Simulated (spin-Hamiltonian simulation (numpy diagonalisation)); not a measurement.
# Cu²⁺: spin levels against field

Levels of a spin Hamiltonian for Cu²⁺ in an elongated octahedron with the field along y. Spin S = 1/2; g = 2.0324, 2.0715 and 2.3978 along x, y and z; A(⁶³Cu) = −66.3, −40.0 and −605 MHz along x, y and z.

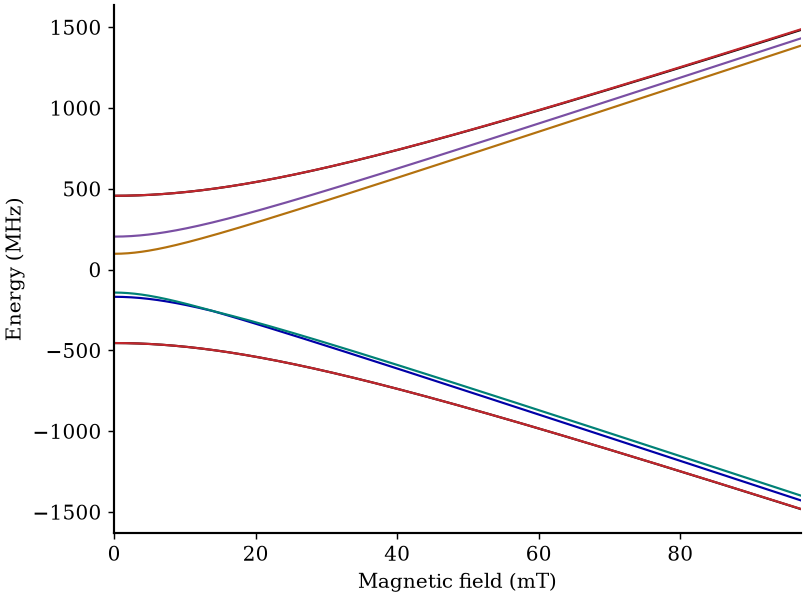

The diagram has 8 levels: 2S + 1 = 2 for the electron spin times 2I + 1 = 4 for the ⁶³Cu nucleus. At zero field they fall into six groups between 0 and 911 MHz above the lowest. The splitting comes from the hyperfine coupling alone. Towards strong fields the slopes approach ±g μ_B/2h = ±14.5 GHz/T.

Values given without a source come from calculations.
